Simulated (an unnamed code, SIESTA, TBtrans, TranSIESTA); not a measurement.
# Transport through C3 chain between two Re chains (relaxed at zero bias, lead layers held), part 4 of 5

Which level of theory is enough for the transmission of C3 chain between two Re chains (relaxed at zero bias, lead layers held)? The current runs along the third cell vector; the first and last atoms are layers of the leads.

SIESTA 5.4.2, the unnamed code, TranSIESTA 5.4.2 and TBtrans 5.4.2; PBE, numerical atomic orbitals (DZP), PseudoDojo norm-conserving files converted to PSML; other levels are named step by step (the session's first sound run).

So far, transmission at the Fermi level: step 3 (the same cell by plane waves, PBE) 2.00; step 6 (TBtrans, PBE PseudoDojo norm-conserving, case PBE, DZP) 1.99. Also open channels of the lead: step 6 6.00.

## 8. T(E) at 0 V, case basis TZP, energy shift 0.002 Ry

This step: PBE, numerical atomic orbitals (TZP), PseudoDojo norm-conserving files converted to PSML; open system by non-equilibrium Green functions (TBtrans 5.4.2).

File TBT.fdf:

```
TS.Voltage 0 eV
%block TBT.k
  1 0 0 0.0
  0 1 0 0.0
  0 0 1 0.0
%endblock TBT.k
%block TBT.Contour.line
  from -2.0125 eV to 2.0125 eV
  delta 0.025 eV
  method mid-rule
%endblock TBT.Contour.line
TBT.T.Bulk true
TBT.DOS.Gf true
TBT.T.Eig 3
TBT.Elecs.Eta 0.0001 eV
TBT.DOS.A true
TBT.Current.Orb true
%include DEV.fdf
```

The run is started by

```sh
> OMP_NUM_THREADS=1 mpirun -n 4 tbtrans TBT.fdf > long.tbt0.out
```

Log:

```text
[set-up: chosen lines alone; mixer, timer, moment and ruler lines and repeats of a warning are left out throughout]
                           *  WELCOME TO TBtrans  *
reinit: Reading from file TBT.fdf
reinit: System Label: DEV
tbt: Number of transport k-points = 1
tbt: Electronic temperature (reference)             =  300.0000 K
tbt: No applied bias
tbt:           >> Electrodes <<
tbt: >> Left
tbt:   Chemical shift                               =    0.000000 eV
tbt:   Electronic temperature                       =  300.000000 K
[...]
tbt:   Electronic temperature                       =  300.000000 K
tbt:   Electrode self-energy imaginary Eta          =  0.1000E-03 eV
ts:              >> TBtrans contour <<
 Left principal cell is perfect!
 Right principal cell is perfect!
Region (7): [A]-device
  [ 5 -- 11 ]
  [ 1 -- 4 ]
  [ 5 -- 9 ]
  [ 12 -- 15 ]
  [ 7 -- 11 ]
Region (2): [TRI] device region
tbt: Estimated file size of DEV.TBT.nc: 11.334 MB
[...]
Currents (ensure entire Fermi function window):
Left -> Right, V [V] / I [A]:  0.00000     V /  0.00000     A
Left -> Right, V [V] / P [W]:  0.00000     V /  0.00000     W
```

One spin. The transmission by energy, zero at the Fermi level:

| energy (eV) | transmission |
| --- | --- |
| -2.000 | 1.06 |
| -1.500 | 1.34 |
| -1.000 | 1.71 |
| -0.500 | 1.98 |
| -0.225 | 2.01 |
| 0.000 | 1.99 |
| 0.500 | 1.81 |
| 1.000 | 1.57 |
| 1.500 | 1.34 |
| 2.000 | 1.02 |

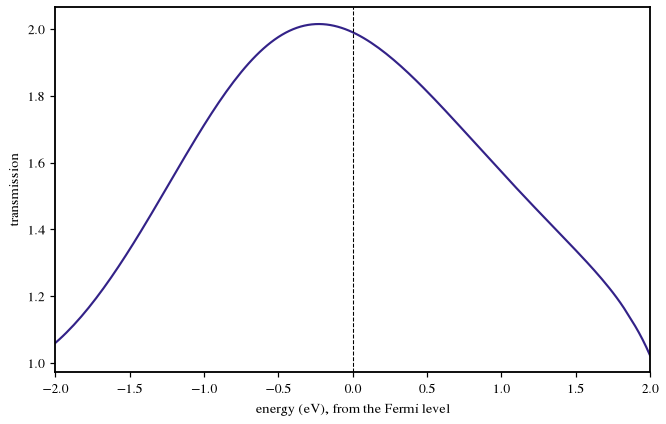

Transmission, plotted against energy.

The conductance is 1.99 G0, within 0.5 % of that of the case PBE, DZP. The largest eigenchannels at the Fermi level pass 0.99 and 0.99.

## 9. The junction at zero bias, case periodic cell

This step: PBE, numerical atomic orbitals (DZP), PseudoDojo norm-conserving files converted to PSML; periodic run of the junction (SIESTA 5.4.2).

Changed here: periodic cell. A periodic run needs no contour and no self-energies in its cycle; at zero bias it agrees with the open one where the leads screen well.

File DEV.fdf:

```
SystemLabel DEV
NumberOfAtoms 15
NumberOfSpecies 2
%block ChemicalSpeciesLabel
  1 75 Re
  2 6 C
%endblock ChemicalSpeciesLabel
LatticeConstant 1.0 Ang
%block LatticeVectors
  9.000000 0.000000 0.000000
  0.000000 9.000000 0.000000
  0.000000 0.000000 30.733000
%endblock LatticeVectors
AtomicCoordinatesFormat Ang
%block AtomicCoordinatesAndAtomicSpecies
  4.500000 4.500000 1.125000 1
  4.500000 4.500000 3.375000 1
  4.500000 4.500000 5.625000 1
  4.500000 4.500000 7.875000 1
  4.500000 4.500000 10.083903 1
  4.500000 4.500000 12.218098 1
  4.500000 4.500000 14.071458 2
  4.500000 4.500000 15.366740 2
  4.500000 4.500000 16.661819 2
  4.500000 4.500000 18.515355 1
  4.500000 4.500000 20.649382 1
  4.500000 4.500000 22.858000 1
  4.500000 4.500000 25.108000 1
  4.500000 4.500000 27.358000 1
  4.500000 4.500000 29.608000 1
%endblock AtomicCoordinatesAndAtomicSpecies
XC.Functional GGA
XC.Authors PBE
PAO.BasisSize DZP
PAO.EnergyShift 0.01 Ry
PAO.SplitNorm 0.15
Mesh.Cutoff 300 Ry
ElectronicTemperature 300 K
Spin non-polarized
MaxSCFIterations 200
SCF.MustConverge true
SCF.DM.Tolerance 0.0001
SCF.H.Tolerance 0.001 eV
SCF.Mixer.Method Pulay
SCF.Mixer.Weight 0.1
SCF.Mixer.History 10
WriteMullikenPop 1
%block kgrid.MonkhorstPack
  1 0 0 0.0
  0 1 0 0.0
  0 0 5 0.0
%endblock kgrid.MonkhorstPack
%block TS.Elecs
  Left
  Right
%endblock TS.Elecs
%block TS.Elec.Left
  HS ELEC.TSHS
  DM-init bulk
  chemical-potential Left
  semi-inf-direction -A3
  electrode-position 1
  bulk true
  Eta 0.0001 eV
  Out-of-core true
  tbt.Out-of-core false
%endblock TS.Elec.Left
%block TS.Elec.Right
  HS ELEC.TSHS
  DM-init bulk
  chemical-potential Right
  semi-inf-direction +A3
  electrode-position end -1
  bulk true
  Eta 0.0001 eV
  Out-of-core true
  tbt.Out-of-core false
%endblock TS.Elec.Right
%block TS.ChemPots
  Left
  Right
%endblock TS.ChemPots
%block TS.ChemPot.Left
  mu V/2
  contour.eq
    begin
      C-Left
      T-Left
    end
%endblock TS.ChemPot.Left
%block TS.Contour.C-Left
  part circle
  from -110.0 eV + V/2 to -10 kT + V/2
  points 40
  method g-legendre
%endblock TS.Contour.C-Left
%block TS.Contour.T-Left
  part tail
  from prev to inf
  points 10
  method g-fermi
%endblock TS.Contour.T-Left
%block TS.ChemPot.Right
  mu -V/2
  contour.eq
    begin
      C-Right
      T-Right
    end
%endblock TS.ChemPot.Right
%block TS.Contour.C-Right
  part circle
  from -110.0 eV - V/2 to -10 kT - V/2
  points 40
  method g-legendre
%endblock TS.Contour.C-Right
%block TS.Contour.T-Right
  part tail
  from prev to inf
  points 10
  method g-fermi
%endblock TS.Contour.T-Right
TS.Elecs.Neglect.Principal true
TS.Contours.Eq.Pole 2.5 eV
%block TS.Contours.nEq
  neq
%endblock TS.Contours.nEq
%block TS.Contour.nEq.neq
  part line
  from -|V|/2 - 5 kT to |V|/2 + 5 kT
  delta 0.02 eV
  method mid-rule
%endblock TS.Contour.nEq.neq
SaveElectrostaticPotential true
DM.UseSaveDM true
SolutionMethod diagon
TS.HS.Save true
```

The run is started by

```sh
> OMP_NUM_THREADS=1 mpirun -n 4 siesta DEV.fdf > periodic.scf0.out
```

Log:

```text
[...]
initatomlists: Number of atoms, orbitals, and projectors:     15   267   408
siesta: k-grid: Number of k-points = 3
Attempting to read DM from file... Failed...
InitMesh: MESH = 96 x 96 x 324 = 2985984
[...]
iscf     Eharris(eV)        E_KS(eV)     FreeEng(eV)     dDmax    Ef(eV) dHmax(eV)
[...]
scf:   26   -28739.182879   -28739.182907   -28739.263220  0.000181 -3.920477  0.003150
   scf:   27   -28739.182894   -28739.182901   -28739.263221  0.000128 -3.920490  0.002361
   scf:   28   -28739.182909   -28739.182905   -28739.263221  0.000066 -3.920529  0.001040
   scf:   29   -28739.182872   -28739.182889   -28739.263222  0.000076 -3.920490  0.000774
[...]
SCF Convergence by DM+H criterion
max |DM_out - DM_in|         :     0.0000761293
max |H_out - H_in|      (eV) :     0.0007736519
SCF cycle converged after 29 iterations
siesta:         Total =  -28739.182889
siesta:         Fermi =      -3.920490
dhscf: Vacuum level (max, mean) =    0.571585    0.132763 eV
Job completed
```

Counted from each run's Fermi level, the end layer's on-site energies lie 0.067 eV from those of the bulk electrode, a step that scatters a little.

## 10. T(E) at 0 V, case periodic cell

This step: PBE, numerical atomic orbitals (DZP), PseudoDojo norm-conserving files converted to PSML; Hamiltonian of the periodic cell between leads' self-energies (TBtrans 5.4.2).

Edit TBT.fdf of step 8 so:

```diff
@@ -1,2 +1,3 @@
 TS.Voltage 0 eV
+TBT.HS DEV.TSHS
 %block TBT.k
```

The run is started by

```sh
> OMP_NUM_THREADS=1 mpirun -n 4 tbtrans TBT.fdf > periodic.tbt0.out
```

Log:

```text
[set-up: chosen lines alone; mixer, timer, moment and ruler lines and repeats of a warning are left out throughout]
                           *  WELCOME TO TBtrans  *
reinit: Reading from file TBT.fdf
reinit: System Label: DEV
tbt: Number of transport k-points = 1
tbt: Electronic temperature (reference)             =  300.0000 K
tbt: No applied bias
tbt:           >> Electrodes <<
tbt: >> Left
tbt:   Chemical shift                               =    0.000000 eV
tbt:   Electronic temperature                       =  300.000000 K
[...]
tbt:   Chemical shift                               =    0.000000 eV
tbt:   Electronic temperature                       =  300.000000 K
tbt:   Electrode self-energy imaginary Eta          =  0.1000E-03 eV
ts:              >> TBtrans contour <<
 Left principal cell is perfect!
 Right principal cell is perfect!
Region (7): [A]-device
  [ 5 -- 11 ]
  [ 1 -- 4 ]
  [ 5 -- 8 ]
  [ 12 -- 15 ]
  [ 8 -- 11 ]
Region (3): [TRI] device region
tbt: Estimated file size of DEV.TBT.nc: 6.093 MB
[...]
Currents (ensure entire Fermi function window):
Left -> Right, V [V] / I [A]:  0.00000     V /  0.00000     A
Left -> Right, V [V] / P [W]:  0.00000     V /  0.00000     W
```

One spin. Transmission against energy, zero at the Fermi level:

| energy (eV) | transmission |
| --- | --- |
| -2.0000 | 1.12 |
| -1.7500 | 1.30 |
| -1.5000 | 1.50 |
| -1.2500 | 1.69 |
| -1.0000 | 1.85 |
| -0.7500 | 1.95 |
| -0.5000 | 2.00 |
| -0.3250 | 2.01 |
| -0.2500 | 2.01 |
| 0.0000 | 1.98 |
| 0.2500 | 1.92 |
| 0.5000 | 1.84 |
| 0.7500 | 1.73 |
| 1.0000 | 1.61 |
| 1.2500 | 1.49 |
| 1.5000 | 1.37 |
| 1.7500 | 1.25 |
| 2.0000 | 1.11 |

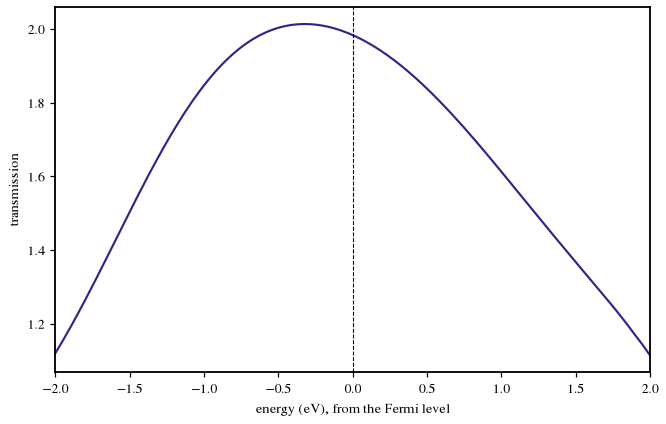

Transmission, plotted against energy.

The conductance is 1.98 G0, within 0.5 % of that of the case PBE, DZP. The largest eigenchannels at the Fermi level pass 0.99 and 0.99.

## 11. The junction at zero bias, case basis SZP

This step: PBE, numerical atomic orbitals (SZP), PseudoDojo norm-conserving files converted to PSML; open system by non-equilibrium Green functions (TranSIESTA 5.4.2).

Changed here: basis SZP. A smaller basis is cheaper as a rule and a larger one more complete; the conductance shows what that is worth. The electrode was run again at this level first.

Edit DEV.fdf of step 9 so:

```diff
@@ -33,3 +33,3 @@
 XC.Authors PBE
-PAO.BasisSize DZP
+PAO.BasisSize SZP
 PAO.EnergyShift 0.01 Ry
@@ -41,4 +41,6 @@
 SCF.MustConverge true
-SCF.DM.Tolerance 0.0001
-SCF.H.Tolerance 0.001 eV
+SCF.DM.Tolerance 0.002
+SCF.H.Tolerance 0.03 eV
+TS.SCF.DM.Tolerance 0.0001
+TS.SCF.H.Tolerance 2.205e-04 Ry
 SCF.Mixer.Method Pulay
@@ -135,3 +137,5 @@
 DM.UseSaveDM true
-SolutionMethod diagon
-TS.HS.Save true
+SolutionMethod transiesta
+TS.Voltage 0 eV
+TS.SCF.dQ.Converge false
+TS.Contours.nEq.Eta 0.005 eV
```

The run is started by

```sh
> OMP_NUM_THREADS=1 mpirun -n 4 siesta DEV.fdf > szp.scf0.out
```

Log:

```text
[...]
initatomlists: Number of atoms, orbitals, and projectors:     15   183   408
siesta: k-grid: Number of k-points = 3
ts: Voltage                                         =    0.0000 Volts
Attempting to read DM, EDM from TSDE file... Failed...
Attempting to read DM from file... Failed...
InitMesh: MESH = 96 x 96 x 324 = 2985984
[...]
iscf     Eharris(eV)        E_KS(eV)     FreeEng(eV)     dDmax    Ef(eV) dHmax(eV)
[...]
ts-scf:   11   -34856.344653   -34856.045503   -34856.045503  0.008479 -2.875318  0.105347
[...]
ts-q:    70.971    58.939     1.081    58.939     1.081  0.726E-01
ts-scf:   14   -34855.945903   -34855.948636   -34855.948636  0.000037 -2.875318  0.000637
[...]
SCF Convergence by DM+H criterion
max |DM_out - DM_in|         :     0.0000371826
max |H_out - H_in|      (eV) :     0.0006374933
     Q(TS) - Q(dev)          :     0.0726020691
SCF cycle converged after 14 iterations
Total charge                  [Q]  :    192.07260
Excess charge                [dQ]  :  7.26021E-02
siesta:         Total =  -28729.874576
siesta:         Fermi =      -2.875318
dhscf: Vacuum level (max, mean) =    1.686978    0.360166 eV
Job completed
```

The open region is not held to a fixed charge; it ends 0.073 electron over neutrality, which can shift levels. The largest force on an atom between the electrode layers and over 3 Å from them is 1.4 eV/Å.

## 12. Transmission at zero bias, case basis SZP

This step: PBE, numerical atomic orbitals (SZP), PseudoDojo norm-conserving files converted to PSML; open system by non-equilibrium Green functions (TBtrans 5.4.2).

Edit TBT.fdf of step 10 so:

```diff
@@ -1,3 +1,2 @@
 TS.Voltage 0 eV
-TBT.HS DEV.TSHS
 %block TBT.k
```

The run is started by

```sh
> OMP_NUM_THREADS=1 mpirun -n 4 tbtrans TBT.fdf > szp.tbt0.out
```

Log:

```text
[set-up: chosen lines alone; mixer, timer, moment and ruler lines and repeats of a warning are left out throughout]
                           *  WELCOME TO TBtrans  *
reinit: Reading from file TBT.fdf
reinit: System Label: DEV
tbt: Number of transport k-points = 1
tbt: Electronic temperature (reference)             =  300.0000 K
tbt: No applied bias
tbt:           >> Electrodes <<
tbt: >> Left
tbt:   Chemical shift                               =    0.000000 eV
tbt:   Electronic temperature                       =  300.000000 K
[...]
tbt:   Electronic temperature                       =  300.000000 K
tbt:   Electrode self-energy imaginary Eta          =  0.1000E-03 eV
ts:              >> TBtrans contour <<
 Left principal cell is perfect!
 Right principal cell is perfect!
Region (7): [A]-device
  [ 5 -- 11 ]
  [ 1 -- 4 ]
  [ 5 -- 8 ]
  [ 12 -- 15 ]
  [ 8 -- 11 ]
Region (3): [TRI] device region
tbt: Estimated file size of DEV.TBT.nc: 3.090 MB
[...]
Currents (ensure entire Fermi function window):
Left -> Right, V [V] / I [A]:  0.00000     V /  0.00000     A
Left -> Right, V [V] / P [W]:  0.00000     V /  0.00000     W
```

One spin. Table of transmission by energy, zero at the Fermi level:

| energy (eV) | transmission |
| --- | --- |
| -2.000 | 1.10 |
| -1.800 | 1.22 |
| -1.600 | 1.37 |
| -1.400 | 1.53 |
| -1.200 | 1.69 |
| -1.000 | 1.83 |
| -0.800 | 1.94 |
| -0.600 | 2.00 |
| -0.425 | 2.01 |
| -0.400 | 2.01 |
| -0.200 | 1.99 |
| 0.000 | 1.93 |
| 0.200 | 1.86 |
| 0.400 | 1.77 |
| 0.600 | 1.68 |
| 0.800 | 1.59 |
| 1.000 | 1.50 |
| 1.200 | 1.41 |
| 1.400 | 1.32 |
| 1.600 | 1.19 |
| 1.800 | 0.963 |
| 2.000 | 0.310 |

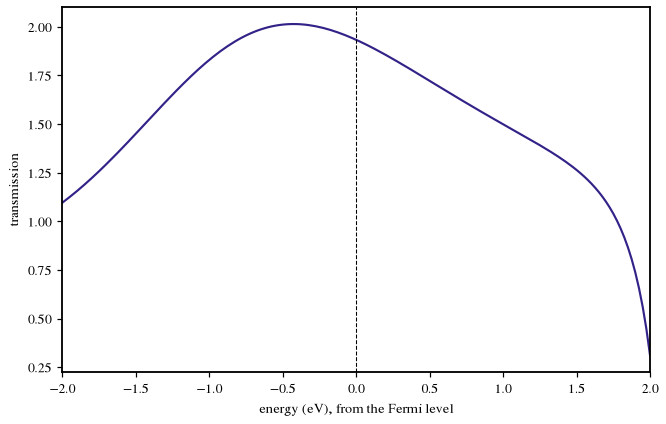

Transmission, plotted against energy.

The conductance is 1.93 G0, 2.7 % under that of the case PBE, DZP. The largest eigenchannels at the Fermi level pass 0.96 and 0.96. By hand: Mott's formula S = −(π²k²T/3e) d ln T/dE has the factor 7.33 µV/K × eV at 300 K; T(−0.05 eV) = 1.950 and T(+0.05 eV) = 1.916 give a slope of -0.177 per eV and S ≈ 1.29 µV/K, against 1.29 from the full integral.

## 13. The junction at zero bias, case functional LDA

This step: LDA, numerical atomic orbitals (DZP), PseudoDojo norm-conserving files converted to PSML; open system by non-equilibrium Green functions (TranSIESTA 5.4.2).

Changed here: functional LDA. The functional moves the levels of the channel against the Fermi level. The electrode was run again at this level first.

Edit DEV.fdf of step 11 so:

```diff
@@ -31,5 +31,5 @@
 %endblock AtomicCoordinatesAndAtomicSpecies
-XC.Functional GGA
-XC.Authors PBE
-PAO.BasisSize SZP
+XC.Functional LDA
+XC.Authors PW92
+PAO.BasisSize DZP
 PAO.EnergyShift 0.01 Ry
```

The run is started by

```sh
> OMP_NUM_THREADS=1 mpirun -n 4 siesta DEV.fdf > lda.scf0.out
```

Log:

```text
[...]
initatomlists: Number of atoms, orbitals, and projectors:     15   267   408
siesta: k-grid: Number of k-points = 3
ts: Voltage                                         =    0.0000 Volts
Attempting to read DM, EDM from TSDE file... Failed...
Attempting to read DM from file... Failed...
InitMesh: MESH = 96 x 96 x 324 = 2985984
[...]
iscf     Eharris(eV)        E_KS(eV)     FreeEng(eV)     dDmax    Ef(eV) dHmax(eV)
[...]
ts-scf:   11   -34757.291566   -34757.228234   -34757.228234  0.004241 -4.152076  0.228283
[...]
ts-q:    71.037    58.669     1.163    58.669     1.162  0.310E-01
ts-scf:   14   -34757.096076   -34757.093747   -34757.093747  0.000039 -4.152076  0.002011
[...]
SCF Convergence by DM+H criterion
max |DM_out - DM_in|         :     0.0000391796
max |H_out - H_in|      (eV) :     0.0020112455
     Q(TS) - Q(dev)          :     0.0310287359
SCF cycle converged after 14 iterations
Total charge                  [Q]  :    192.03103
Excess charge                [dQ]  :  3.10287E-02
siesta:         Total =  -28758.384221
siesta:         Fermi =      -4.152076
dhscf: Vacuum level (max, mean) =    0.593246    0.156785 eV
Job completed
```

The open region is not held to a fixed charge; it ends 0.031 electron over neutrality, which can shift levels. The largest force on an atom between the electrode layers and over 3 Å from them is 0.57 eV/Å.

## 14. T(E) at 0 V, case functional LDA

This step: LDA, numerical atomic orbitals (DZP), PseudoDojo norm-conserving files converted to PSML; open system by non-equilibrium Green functions (TBtrans 5.4.2).

TBT.fdf is that of step 12.

The run is started by

```sh
> OMP_NUM_THREADS=1 mpirun -n 4 tbtrans TBT.fdf > lda.tbt0.out
```

Log:

```text
[set-up: chosen lines alone; mixer, timer, moment and ruler lines and repeats of a warning are left out throughout]
                           *  WELCOME TO TBtrans  *
reinit: Reading from file TBT.fdf
reinit: System Label: DEV
tbt: Number of transport k-points = 1
tbt: Electronic temperature (reference)             =  300.0000 K
tbt: No applied bias
tbt:           >> Electrodes <<
tbt: >> Left
tbt:   Chemical shift                               =    0.000000 eV
tbt:   Electronic temperature                       =  300.000000 K
[...]
tbt:   Chemical shift                               =    0.000000 eV
tbt:   Electronic temperature                       =  300.000000 K
tbt:   Electrode self-energy imaginary Eta          =  0.1000E-03 eV
ts:              >> TBtrans contour <<
 Left principal cell is perfect!
 Right principal cell is perfect!
Region (7): [A]-device
  [ 5 -- 11 ]
  [ 1 -- 4 ]
  [ 5 -- 8 ]
  [ 12 -- 15 ]
  [ 8 -- 11 ]
Region (3): [TRI] device region
tbt: Estimated file size of DEV.TBT.nc: 6.093 MB
[...]
Currents (ensure entire Fermi function window):
Left -> Right, V [V] / I [A]:  0.00000     V /  0.00000     A
Left -> Right, V [V] / P [W]:  0.00000     V /  0.00000     W
```

One spin. Table of transmission by energy, zero at the Fermi level:

| energy (eV) | transmission |
| --- | --- |
| -2.0000 | 1.08 |
| -1.7500 | 1.21 |
| -1.5000 | 1.37 |
| -1.2500 | 1.56 |
| -1.0000 | 1.74 |
| -0.7500 | 1.89 |
| -0.5000 | 1.98 |
| -0.2500 | 2.01 |
| 0.0000 | 1.99 |
| 0.2500 | 1.92 |
| 0.5000 | 1.82 |
| 0.7500 | 1.71 |
| 1.0000 | 1.60 |
| 1.2500 | 1.50 |
| 1.5000 | 1.41 |
| 1.7500 | 1.33 |
| 2.0000 | 1.23 |

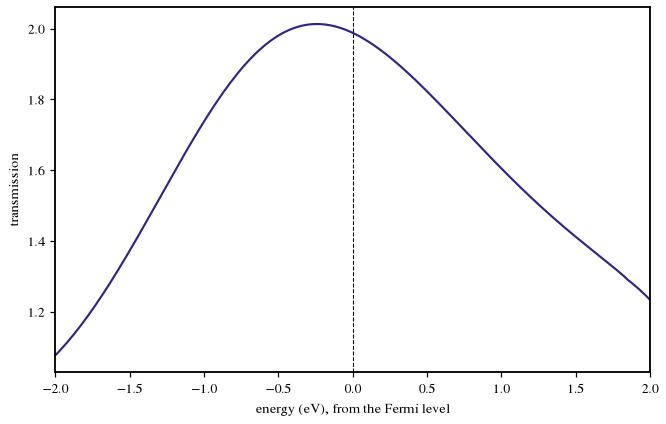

Transmission against energy.

The conductance is 1.99 G0, within 0.5 % of that of the case PBE, DZP. The largest eigenchannels at the Fermi level pass 0.99 and 0.99.

[end of part 4 of 5]

[Logs are printed without paths, hosts, clocks, repeated set-up lines and the standing remarks that a program may print on its own settings, such as how far it seeks lower states.]

[Hosts, paths, dates, database ids (printed as entryN), source tags and the programs' standing remarks are cut or masked in the printed files.]

[The hand estimate by Mott's formula is printed only where it lies within 25 % of the full integral.]
